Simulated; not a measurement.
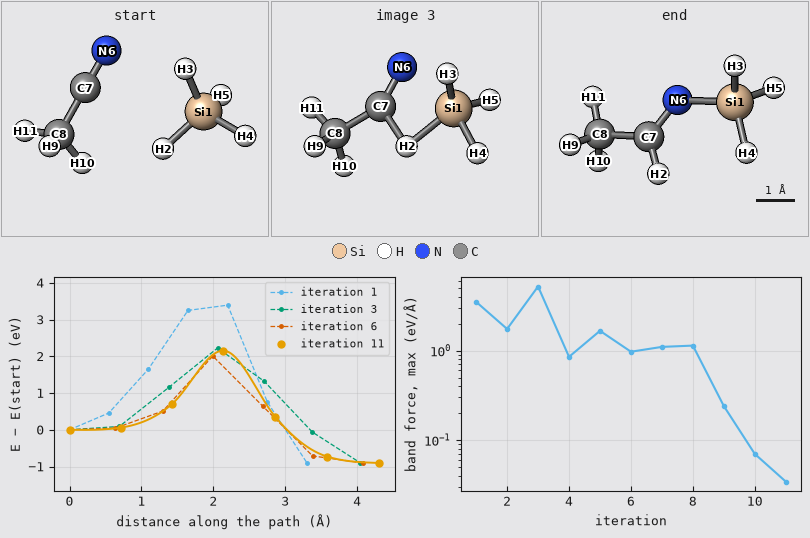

A nudged-elastic-band calculation for C$_{2}$H$_{7}$NSi, made up of SiH$_{4}$ and C2H3N. Images are numbered from 0 (start) to 6 (end). The plot follows the band through its iterations. The picture is a ball-and-stick view, seen at a tilt.

Method: RKS PBE0-D4/def2-SVP.

Input file:
```yaml
crystal:
  periodic: [false, false, false]
  atoms:
    - {symbol: Si, position_ang: [-0.913640, 0.682949, -1.899235]}
    - {symbol: H, position_ang: [-0.986755, -0.504415, -1.005923]}
    - {symbol: H, position_ang: [0.450280, 0.794277, -2.467822]}
    - {symbol: H, position_ang: [-1.895330, 0.493962, -3.000126]}
    - {symbol: H, position_ang: [-1.264207, 1.901548, -1.131677]}
    - {symbol: N, position_ang: [1.447426, 1.217515, 0.674654]}
    - {symbol: C, position_ang: [1.081008, 0.249338, 1.173804]}
    - {symbol: C, position_ang: [0.611987, -0.972276, 1.794991]}
    - {symbol: H, position_ang: [0.828596, -1.825097, 1.150057]}
    - {symbol: H, position_ang: [-0.465795, -0.918073, 1.955136]}
    - {symbol: H, position_ang: [1.106530, -1.119727, 2.756139]}
basis:
  gaussian: {orbitals: def2-SVP}
hamiltonian: {xc: pbe0, dispersion: d4}
neb:
  images: 5
  climbing: true
  max_iterations: 40
  initial_path: idpp
  final_atoms:
    - {symbol: Si, position_ang: [-0.302129, 1.281931, -1.587092]}
    - {symbol: H, position_ang: [-0.817718, -1.133083, -0.135741]}
    - {symbol: H, position_ang: [0.835737, 1.481484, -2.519602]}
    - {symbol: H, position_ang: [-1.321175, 0.400046, -2.236008]}
    - {symbol: H, position_ang: [-0.917862, 2.598527, -1.284562]}
    - {symbol: N, position_ang: [0.309077, 0.606859, -0.108520]}
    - {symbol: C, position_ang: [-0.061609, -0.501220, 0.366228]}
    - {symbol: C, position_ang: [0.475162, -1.064820, 1.636395]}
    - {symbol: H, position_ang: [0.932638, -2.041617, 1.448034]}
    - {symbol: H, position_ang: [-0.342053, -1.236168, 2.344646]}
    - {symbol: H, position_ang: [1.210032, -0.391938, 2.076221]}
```

Launched with:
```bash
dft run in.yaml --threads 4 --pin off --events-out ev --progress --plain --max-ram 9574MiB
```

Q: How did the profile develop, and is the result final?

A: The run is converged, with reservations. The band converged in 11 iterations. The largest component of the band force went from 3.5 to 0.034 eV/Å. The climbing image converged on the top of the path. The largest force component is 0.87 eV/Å at the start and 0.25 eV/Å at the end; unless such forces sit on atoms held in place, that end is no minimum, and the barrier measured from it can be far off. The first iteration put the highest image at 3.39 eV. The energy climbs by 2.15 eV to image 3 and then falls by 3.06 eV, so the end point sits at −0.90 eV.

Limits of the set-up: the start holds two separate molecules, 3.0 Å apart at their closest, whose relative position is a soft coordinate.

The run behind this (11 atoms in its input) took 82 s (wall time) on 4 threads of Arm Neoverse V2. The host was shared, so the time is rough. The program was a development build.
